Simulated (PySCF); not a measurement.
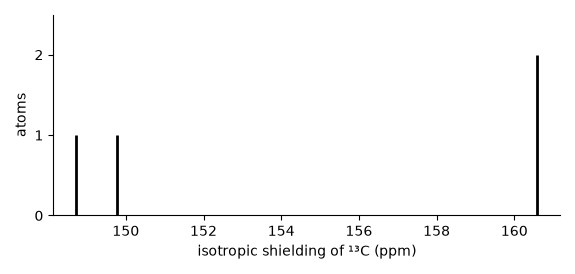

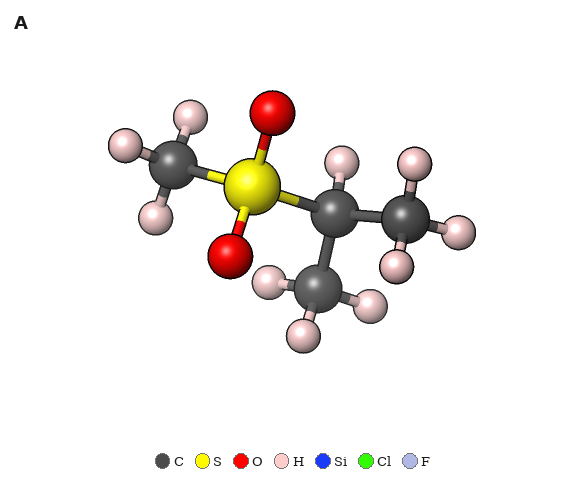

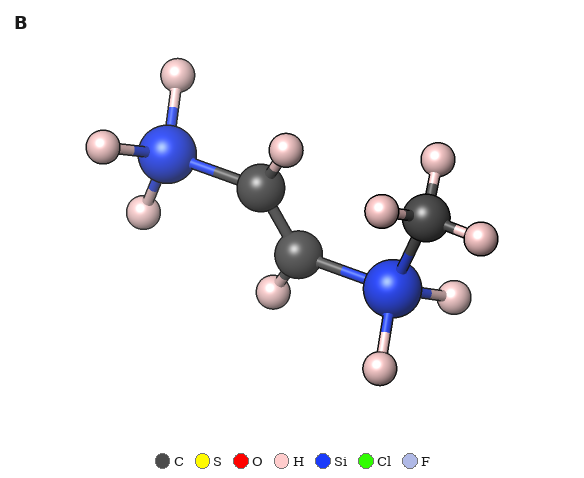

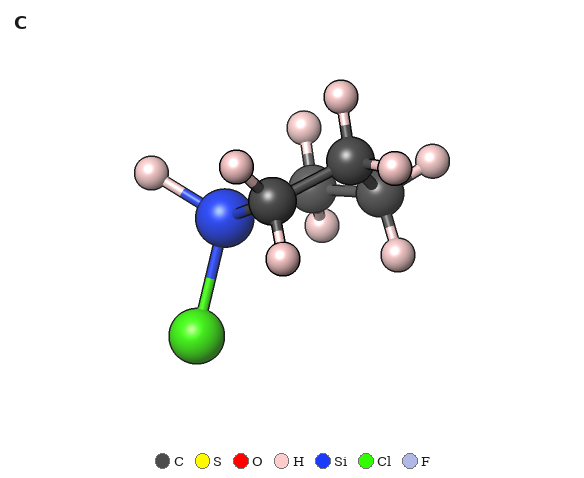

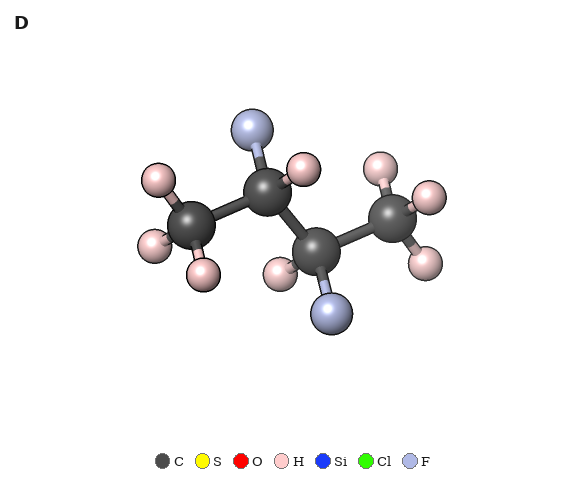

The sticks are computed shieldings of one of the molecules, for one fixed geometry (PBE0-D3(BJ)/def2-SVP) with near-equal lines merged to their mean. Low shielding means a high chemical shift. Method: GIAO B3LYP/pcSseg-1 NMR shielding, non-relativistic, gas phase (PySCF 2.14.0).

> Match the spectrum to a structure.

C, `Cl[SiH]1CCCC1`. Its 4 C atoms give lines at 148.7, 149.8, 160.6 (2 atoms) ppm.

Cost: 4 timed runs behind this (B3LYP/pcSseg-1 NMR shielding; inputs of 14 to 17 atoms) needed 11 to 21 s of wall time each, on one thread (processor not recorded).
